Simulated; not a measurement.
The calculation's input:

```
crystal:
  periodic: [false, false, false]
  atoms:
    - {symbol: Si, position_ang: [-1.347456, -0.152296, -1.013107]}
    - {symbol: C, position_ang: [1.182106, -0.351991, 0.768353]}
    - {symbol: H, position_ang: [-1.823837, -1.222094, -0.099944]}
    - {symbol: H, position_ang: [-0.434736, -0.744043, -2.024062]}
    - {symbol: H, position_ang: [-2.487550, 0.520364, -1.669048]}
    - {symbol: O, position_ang: [-0.565685, 1.036375, -0.153466]}
    - {symbol: C, position_ang: [0.534938, 0.996668, 0.633671]}
    - {symbol: O, position_ang: [0.927200, 1.990188, 1.163973]}
    - {symbol: H, position_ang: [1.486079, -0.727195, -0.212610]}
    - {symbol: H, position_ang: [2.053156, -0.274859, 1.413816]}
    - {symbol: H, position_ang: [0.475787, -1.070919, 1.192324]}
basis:
  gaussian: {orbitals: def2-TZVPP}
hamiltonian: {xc: pbe0, dispersion: d4}
output: {orbitals: {seedname: orbitals}}
```

Run with:

```sh
dft run in.yaml --threads 4 --pin off --events-out ev --progress --plain --max-ram 9574MiB
```

The product side of a reaction path; geometry: PBE0-D4/def2-TZVP.

All numbers below come from an electronic-structure code, RKS PBE0-D4/def2-TZVPP.

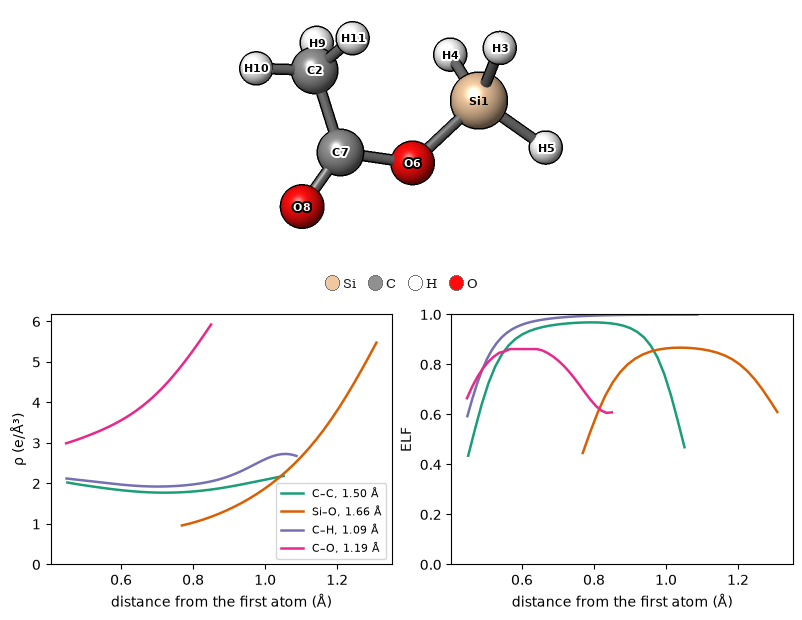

C$_{2}$H$_{6}$O$_{2}$Si. Electron density and electron localisation function along straight lines between neighbouring atoms. The curves leave out the atomic cores. The structure is drawn too.

Compare the contacts.

C–C (1.50 Å): ρ at the midpoint is about 1.8 e/Å³; the ELF peaks at about 0.95 between the atoms, as expected for localised, covalent bonding.
Si–O (1.66 Å): the density is about 1.1 e/Å³ at the midpoint; the ELF peaks at about 0.85 between the atoms; a polar covalent bond.
C–H (1.09 Å): ρ is about 2 e/Å³ halfway; the ELF climbs to about 1 towards the hydrogen, as it does in any bond to H; a covalent bond by its length.
C–O (1.19 Å): the density is about 3.5 e/Å³ at the midpoint; the ELF peaks at about 0.85 between the atoms: a short, multiple covalent bond.

Time and hardware: a run of the PBE0-D4/def2-TZVPP calculation behind this (11 atoms in its input) needed 3.2 s of wall time on 4 threads of Arm Neoverse V1. The host was shared, so the time is rough. The program was a development build.
